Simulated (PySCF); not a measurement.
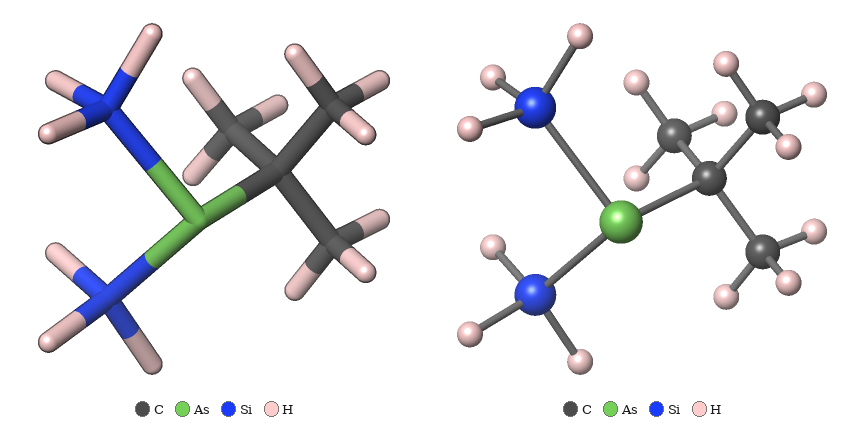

Both panels show the same species.

The computed structure is the end point of a GFN2-xTB optimisation. No frequency run is at hand to confirm it as a minimum.

What does the picture show?

The molecule is C4H15AsSi2. Its SMILES string is `CC(C)(C)[As]([SiH3])[SiH3]`. It has no ring. Among its groups: Si–H bond. This geometry has Cs symmetry. Coordination: 4 C tetrahedral; 1 As trigonal pyramidal; 2 Si tetrahedral.

More results for the same structure follow; atom numbers are the same in all pictures, views and colours differ.

**Bond orders**

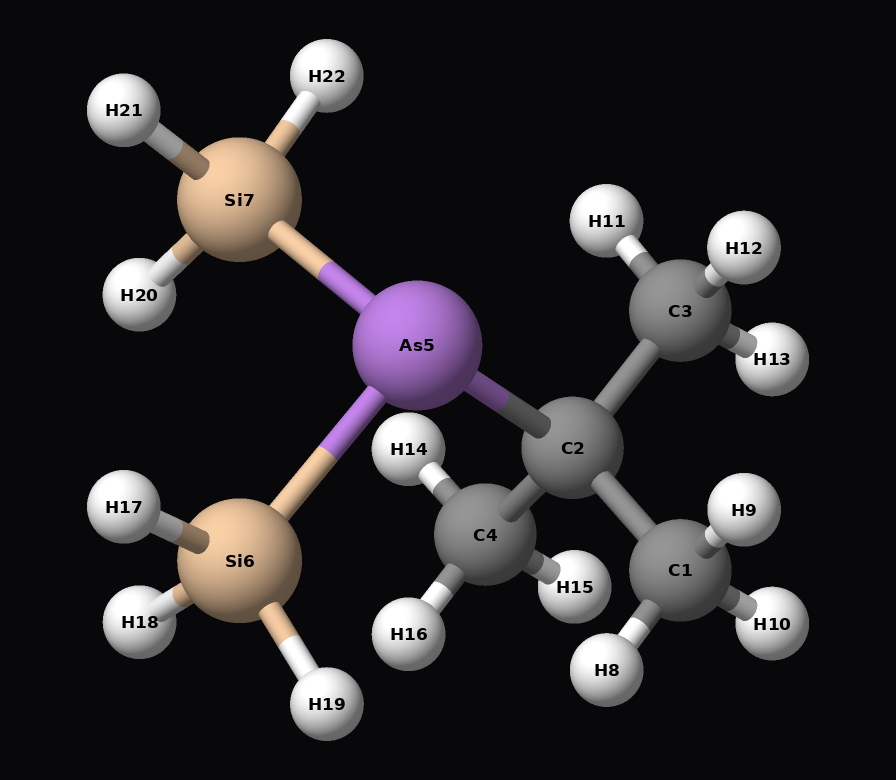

Every bond is drawn as one stick. No frequency run is at hand to confirm it as a minimum. Computed with PBE0/pcSseg-1 (PySCF 2.14.0).

List the Mayer bond orders of C1–C2, C2–C4, C2–As5, C1–H8, C1–H9, C1–H10, C4–H15, C4–H14, As5–Si6, Si6–H18, Si6–H17, Si6–H19 (one bond of each equivalent set).

```tsv
bond	Mayer order	length (Å)
C1–C2	0.99	1.527
C2–C4	0.99	1.523
C2–As5	0.94	2.033
C1–H8	0.96	1.091
C1–H9	0.96	1.092
C1–H10	0.96	1.091
C4–H15	0.95	1.092
C4–H14	0.96	1.090
As5–Si6	0.92	2.319
Si6–H18	0.92	1.473
Si6–H17	0.95	1.469
Si6–H19	0.94	1.472
```

**Dipole moment**

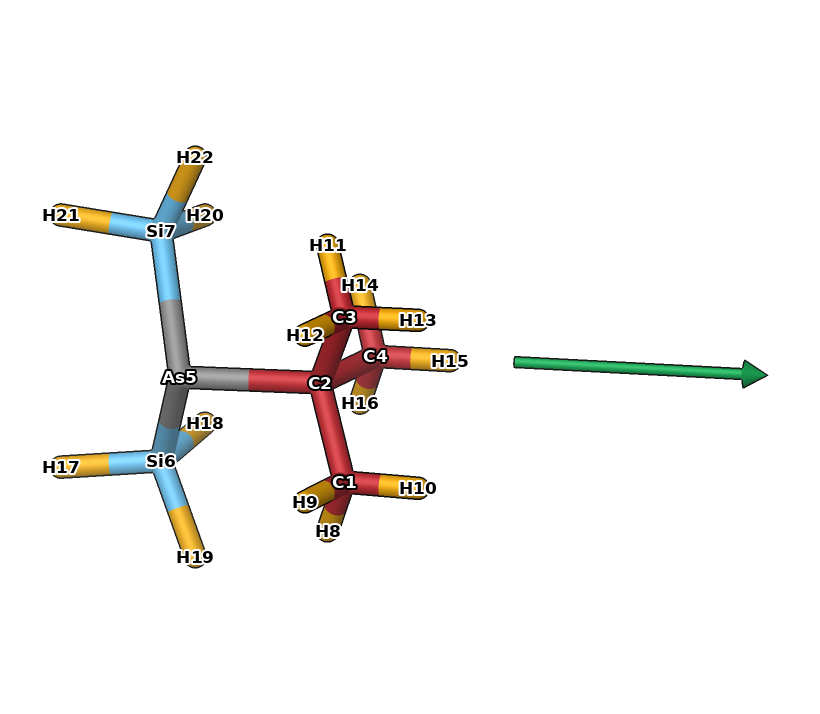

The arrow beside the molecule shows the direction of the dipole moment, from the negative to the positive end (its length means nothing). No frequency run is at hand to confirm it as a minimum. Method: PBE0/pcSseg-1, gas phase (PySCF 2.14.0).

> How large is the dipole moment?

1.61 D; it points from the side of H17, H21 to the side of H10, H13, H15 (the outermost atoms at the two ends).

**NMR shielding**

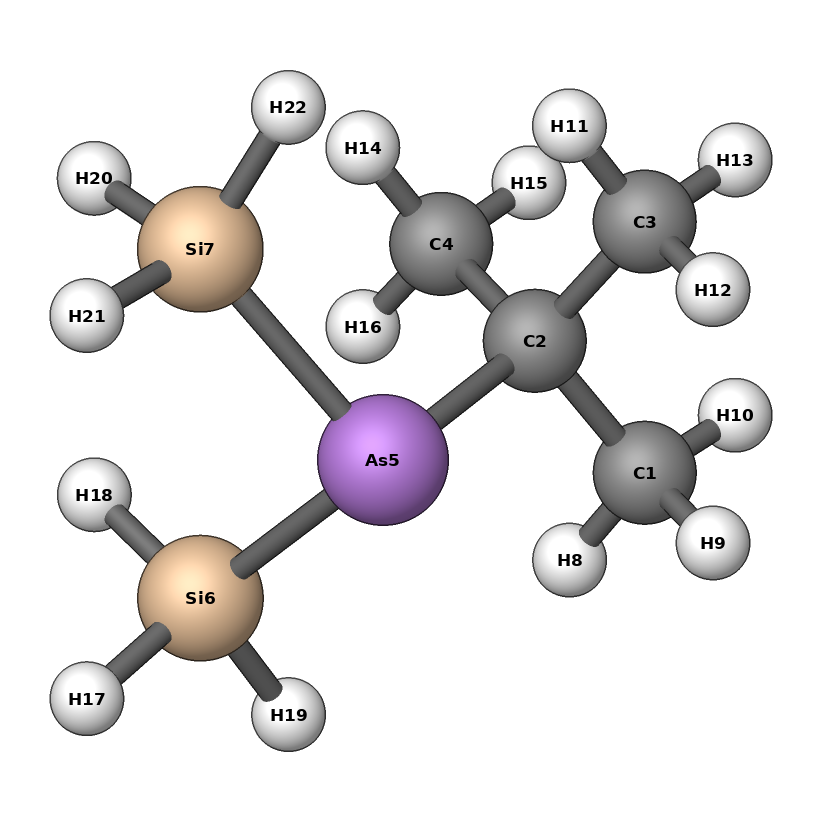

No frequency run is at hand to confirm it as a minimum. Method: GIAO PBE0/pcSseg-1 NMR shielding, non-relativistic, gas phase (PySCF 2.14.0). Principal shieldings σ11 ≤ σ22 ≤ σ33, span Ω = σ33 − σ11, skew κ = 3(σiso − σ22)/Ω.

Give the shielding tensors of the Si atoms.

| atom | σ11 | σ22 | σ33 | σiso | Ω | κ |
| --- | --- | --- | --- | --- | --- | --- |
| Si6, Si7 | 385.7 | 432.4 | 484.1 | 434.1 | 98.4 | 0.05 |

Shieldings and span in ppm.

**Quadrupole coupling**

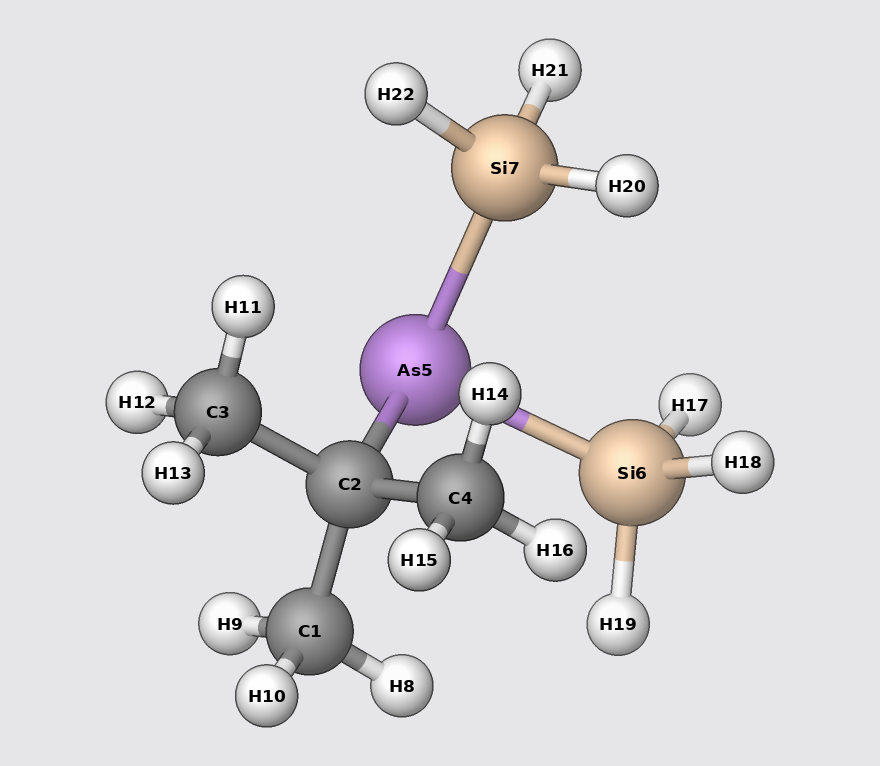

No frequency run is at hand to confirm it as a minimum. Electric field gradients from the ground-state density, PBE0/pcSseg-1 (PySCF 2.14.0), non-relativistic apart from any core potentials.

Give the largest field-gradient component, the quadrupole coupling constant and the asymmetry for 75As at As5 (Q = 314 mb).

```tsv
atom	V_zz (a.u.)	e²qQ/h (MHz)	η
As5	−2.016	−148.7	0.42
```

The geometry is semi-empirical. Around As, Si such bond lengths and angles can be off by a tenth of an ångström or more and by several degrees, and values that hang on the shape move with them.

The PBE0/pcSseg-1 NMR shielding run behind this (22 atoms in its input) took 53 s of wall time on one thread (processor not recorded).
